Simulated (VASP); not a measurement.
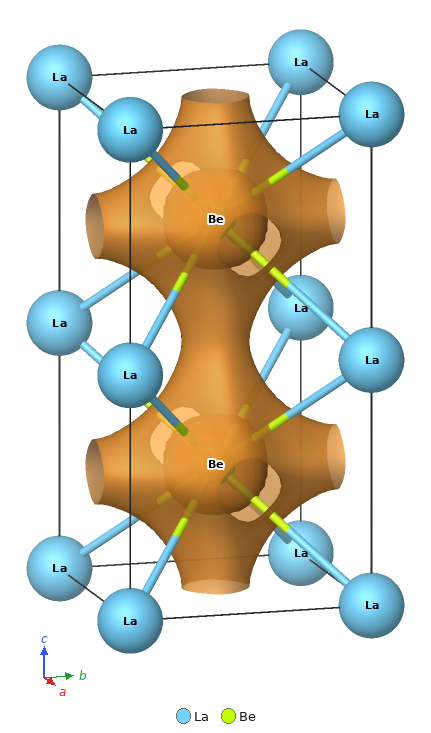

*LaBe. Isosurface of the electron localisation function at 0.55 (orange), seen slightly off an axis. Only the valence region is drawn (cores and ρ < 0.01 e/Å³ removed). Sticks mark near contacts.*

Space group Pm-3m; a generated structure, not necessarily the stable one.

Theory: VASP Kohn-Sham DFT of a periodic cell, PBE, VASP PAW PBE potentials, recommended (VASP).

In a PAW calculation such maps are meaningful between the atoms, not at the nuclei.

```xyz
4
Lattice="-3.5986 0.0000 0.0000 0.0000 0.0000 -3.5986 0.0000 -7.1973 0.0000" Properties=species:S:1:pos:R:3 pbc="T T T"
La    0.0000   -3.5986    0.0000
La    0.0000    0.0000    0.0000
Be   -1.7993   -5.3980   -1.7993
Be   -1.7993   -1.7993   -1.7993
```

**Where are the electrons localised?**

The surface consists of one network that runs through the whole crystal, counted in one cell of 4 atoms. Regions shared between cells count once.

Values along the shortest contacts:
La–Be (3.12 Å): the ELF is about 0.20 at the midpoint.

The PBE single point behind this (4 atoms in its input) took 39 s on one MPI rank of AMD EPYC 9R45 (Zen 5). Command: `mpirun -np 1 vasp_std > vasp.out`. The host was shared with other jobs.
